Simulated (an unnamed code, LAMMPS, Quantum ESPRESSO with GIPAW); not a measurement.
# NMR parameters of a model of aluminosilicate glass, Si4Al4Sr2O16, part 3 of 3

LAMMPS, the unnamed code and Quantum ESPRESSO with GIPAW; PBE.

So far. Step 3 (Field gradients): The largest coupling is 67.5 MHz, on Sr9 (Sr[8]).

## Step 6: Sites, surroundings and shifts

A spectrum shows classes of sites and no single atoms, so each atom is labelled by its neighbours.

Reference lines, from the same functional and files: 29Si: δ = (307.6 − σ) / 1.246, zero at TMS, fitted to 11 measured sites in Al2Si2O5(OH)4, Al2SiO5, BaSiO3, Li2Si2O5, LiAlSi2O6, Mg3Si4O10(OH)2, Na2Si2O5, SiO2 and SrLi2SiO4 and others, with a scatter of 1.4 ppm (standard error over the points kept); 27Al: δ = (560.1 − σ) / 0.902, zero at aqueous Al3+, fitted to 7 measured sites in Al2O3, Al2PO4(OH)3, Al2SiO5, AlOOH, AlPO4 and Na2Al2B2O7, with a scatter of 4.0 ppm (standard error over the points kept). Those crystals were relaxed in atoms and cell by the unnamed code on the PAW set used for this model (soft_1). The σ that goes into the lines is σ_iso plus the shape term of a spherical sample, 8.3 ppm here. The silicon line rests on four-coordinate oxides alone. Of the shifts, some of 27Al (fitted from 12.6 to 70.3 ppm) lie beyond the fitted range, where the error can exceed the scatter.

The shieldings hold no macroscopic shape term. Neighbours count within bond cut-offs, each next neighbour once, also across a shared edge; Qn counts bridges to any network cation, and angles are those at anions between two network cations; modifiers count anions within a fixed reach (Li 2.6, Na and Ca 3.0, Sr 3.2, Ba 3.4, K 3.45 Å to O), and bonds to H stay out of an anion's mean; (×n) marks like atoms. Qn is a tetrahedron with n bridging anions; a number in brackets is a coordination number. C_Q is for 27Al, 17O and 87Sr.

```
atom      surroundings                                                   further  mean bond (Å)  bridge angle (°)  σ_iso (ppm)  span (ppm)  δ_iso (ppm)  C_Q (MHz)   η_Q
 Si1                Q4                                           next 3 Al, 1 Si          1.638               147        418.6        67.1        -95.7          -     -
 Si2                Q4                                           next 2 Al, 2 Si          1.637               148        425.0        84.4       -100.9          -     -
 Si3                Q4                           next 2 Al, 1 Si (a shared edge)          1.643               110        398.1        39.8        -79.3          -     -
 Si4                Q4                                           next 2 Al, 2 Si          1.634               131        411.4        85.4        -90.0          -     -
 Al5             Al[4]                  next 3 Al, 2 Si (an anion bridges three)          1.775               127        482.0        20.4         77.3      -5.73  0.36
 Al6             Al[4]                                           next 2 Al, 2 Si          1.768               143        490.7        52.7         67.7      -7.28  0.27
 Al7             Al[4]                  next 2 Al, 3 Si (an anion bridges three)          1.792               134        499.5        45.9         57.9       8.14  0.58
 Al8             Al[5]  next 3 Al, 2 Si (an anion bridges three) (a shared edge)          1.890               112        511.8       125.6         44.2     -14.44  0.27
 Sr9             Sr[8]                                                         -          2.729                 -         2971         160            -      -67.5  0.83
Sr10             Sr[6]                                                         -          2.731                 -         3052         185            -       66.9  0.52
 O11  bridging Al-O-Al                                                 near 1 Sr          1.761               142        169.3        38.0            -      -2.75  0.60
 O12  bridging Si-O-Si                                                 near 1 Sr          1.641               172        194.1        69.9            -      -6.40  0.28
 O13  bridging Si-O-Si                                                         -          1.630               139        189.3        57.9            -      -5.70  0.16
 O14  bridging Al-O-Si                                                         -          1.700               132        200.6        61.5            -      -4.16  0.48
 O15  bridging Al-O-Si                                                         -          1.689               158        205.5        66.0            -      -5.07  0.24
 O16  bridging Si-O-Si                                                 near 1 Sr          1.667               135        154.9        35.8            -      -4.99  0.60
 O17  bridging Al-O-Al                                                 near 2 Sr          1.774               131        170.4        42.0            -      -1.76  0.76
 O18  bridging Al-O-Si                                                 near 1 Sr          1.718               121        172.6        43.7            -      -4.10  0.60
 O19  bridging Al-O-Si                                                         -          1.694               123        187.6        39.7            -      -4.20  0.77
 O20  bridging Al-O-Si                                                 near 1 Sr          1.699               128        181.9        36.3            -      -3.82  0.82
 O21  bridging Al-O-Si                                                 near 1 Sr          1.712               127        179.9        44.4            -      -3.96  0.82
 O22  bridging Al-O-Si                                                 near 1 Sr          1.732               118        164.2        63.1            -      -3.45  0.97
 O23   O on 3 (AlAlAl)                                                 near 1 Sr          1.857                 -        194.1        29.1            -       3.02  0.20
 O24  bridging Al-O-Si                                                 near 2 Sr          1.790                91        152.5        37.0            -      -2.60  0.98
 O25  bridging Al-O-Si                                                 near 1 Sr          1.811                89        128.0       111.7            -       2.94  0.74
 O26  bridging Al-O-Si                                                 near 1 Sr          1.695               165        203.1        51.5            -      -4.97  0.04
```

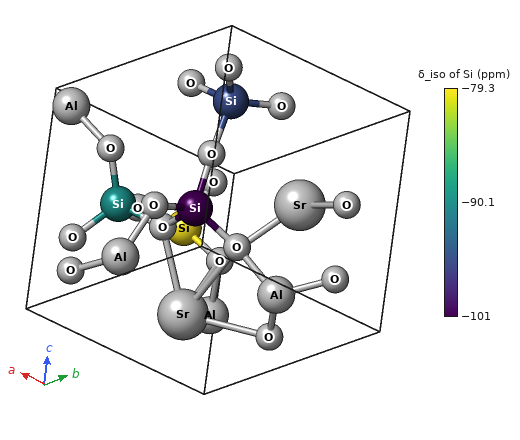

The Si atoms coloured by δ_iso.

Gathered by surroundings (P_Q = |C_Q| (1 + η²/3)^½):

```
nucleus      surroundings  atoms  scale  mean (ppm)      range (ppm)  mean P_Q (MHz)
   29Si                Q4      4  δ_iso       -91.5  -100.9 to -79.3               -
   27Al             Al[4]      3  δ_iso        67.6     57.9 to 77.3            7.27
   27Al             Al[5]      1  δ_iso        44.2                -           14.62
    17O  bridging Al-O-Al      2  σ_iso       169.8   169.3 to 170.4            2.42
    17O  bridging Al-O-Si     10  σ_iso       177.6   128.0 to 205.5            4.21
    17O  bridging Si-O-Si      3  σ_iso       179.4   154.9 to 194.1            5.83
    17O   O on 3 (AlAlAl)      1  σ_iso       194.1                -            3.04
   87Sr             Sr[8]      1  σ_iso        2971                -           74.79
   87Sr             Sr[6]      1  σ_iso        3052                -           69.83
```

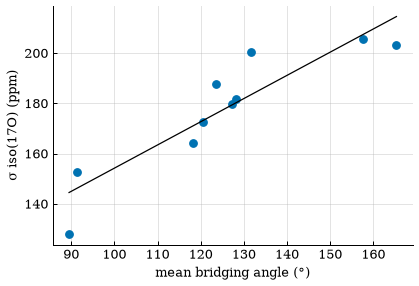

σ_iso of the bridging Al-O-Si sites against their mean bridging angle, with a straight-line fit.

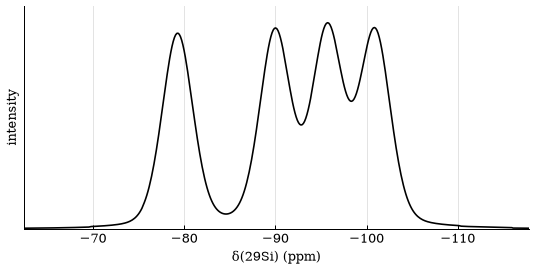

Simulated spectrum: 29Si MAS at 12.5 kHz, 7.05 T (59.7 MHz), lines broadened by 4 ppm; rigid lattice, with dipolar and J couplings left out. Well-separated maxima, weaker and overlapping ones left out (ppm: height): -79.3: 0.95, -90.0: 0.97, -95.7: 1.00, -100.9: 0.98.

## Step 7: Outcome

```
non-bridging anions per network cation : 0.00
29Si in Q4                             : 4 atoms, mean δ_iso -91.5 ppm
27Al, Al with 4 neighbours             : 3 atoms, mean δ_iso 67.6 ppm, mean P_Q 7.27 MHz
27Al, Al with 5 neighbours             : 1 atom, mean δ_iso 44.2 ppm, mean P_Q 14.62 MHz
17O, bridging Al-O-Al                  : 2 atoms, mean σ_iso 169.8 ppm, mean P_Q 2.42 MHz
17O, bridging Al-O-Si                  : 10 atoms, mean σ_iso 177.6 ppm, mean P_Q 4.21 MHz
17O, bridging Si-O-Si                  : 3 atoms, mean σ_iso 179.4 ppm, mean P_Q 5.83 MHz
17O, O on 3 (AlAlAl)                   : 1 atom, mean σ_iso 194.1 ppm, mean P_Q 3.04 MHz
87Sr, Sr with 8 neighbours             : 1 atom, mean σ_iso 2971 ppm, mean P_Q 74.79 MHz
87Sr, Sr with 6 neighbours             : 1 atom, mean σ_iso 3052 ppm, mean P_Q 69.83 MHz
```

In words: The 26 atoms fall into 9 classes of surroundings; 29Si covers δ_iso -100.9 to -79.3 ppm over Q4. Higher coordination shields Al: the mean shift drops by 23 ppm for each further neighbour, judged on single atoms in some classes. Al-O-Si bridges have a mean P_Q of 4.2 MHz and Si-O-Si bridges 5.8 MHz, the drop that parts them in ¹⁷O MQMAS. Over the 10 sites of class bridging Al-O-Si, σ_iso rises with the mean bridging angle, by 0.92 ppm for each degree (correlation +0.91). The cell grew by 0.6 % in volume. A cell this small, quenched at 20 K/ps, samples local units but gives no reliable shares of them. Strain and the lack of motion tend to raise the couplings of tetrahedral and modifier sites above measured ones. In tests on four oxide crystals this set-up gave field gradients 4 to 9 % above those of a second PAW code at oxygen, and 6 % below at Al in corundum. Semilocal functionals place the empty d states of Sr too low, which deshields neighbouring O and F too much. The k mesh (2×2×2, shifted) is coarse and was not converged for this cell.

Measured cost of this study's runs, whether or not they are used above (SrAl2Si2O8, 26 atoms), on shared hosts:

| program | run | level | k-mesh | cutoff | hardware | wall time |
| --- | --- | --- | --- | --- | --- | --- |
| unnamed code | cell relaxation | PBE | 2×2×2 | 420 eV | 4 threads of Arm Neoverse N1 | 98 s |
| unnamed code | SCF and fields at the nuclei | PBE | 2×2×2 | 420 eV | 4 threads of Arm Neoverse N1 | 14 s |

Each time is that of one step. Some steps read the files of earlier runs, which need not all be listed here.

[Banner, clock, file and message-heading lines were taken out of the pw.x and gipaw.x logs.]

[Logs are printed without paths, hosts, clocks, repeated set-up lines and the standing remarks that a program may print on its own settings, such as how far it seeks lower states.]

[Hosts, paths, dates, database ids (printed as entryN), source tags and the programs' standing remarks are cut or masked in the printed files.]

[Where a shifted k mesh is named, it is that of the shielding runs; field gradients and relaxations by the unnamed code can have run on the unshifted mesh.]

[This study's Quantum ESPRESSO runs used a patched development version (8.0dev).]
